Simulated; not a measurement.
# Layer-resolved density of states of 12 layers of CuCl(110)

The density of states of 12 layers of CuCl(110), projected onto the atoms of each layer (PBEsol, 8 × 6 k-points in the plane). Symbols along the top name the layers, the dashed line is the valence edge. The brightest or darkest 1 % of values share one colour.

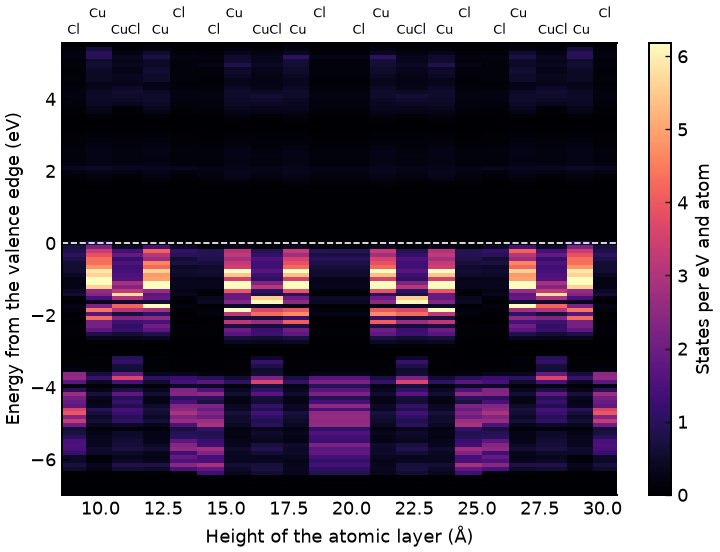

On this mesh of k-points the gap is 1.47 eV, and no layer has states in it. In the top 1 eV of the valence band the Cu layers at 9.9 and 29.2 Å have the most states per atom (4.15 per eV), in the lowest 1 eV of the conduction band the Cu layers at 15.3, 17.9, 21.2 and 23.7 Å (0.20). Only some of the empty bands were computed, so the map stops below the last of them and may lack states near its top.

Cost of the run (SCF and DOS, PBEsol, CuCl, 24 atoms, k-mesh 8×6×1, cutoff 420 eV): 3.1 min of wall time on 4 threads of Arm Neoverse V2, shared host.
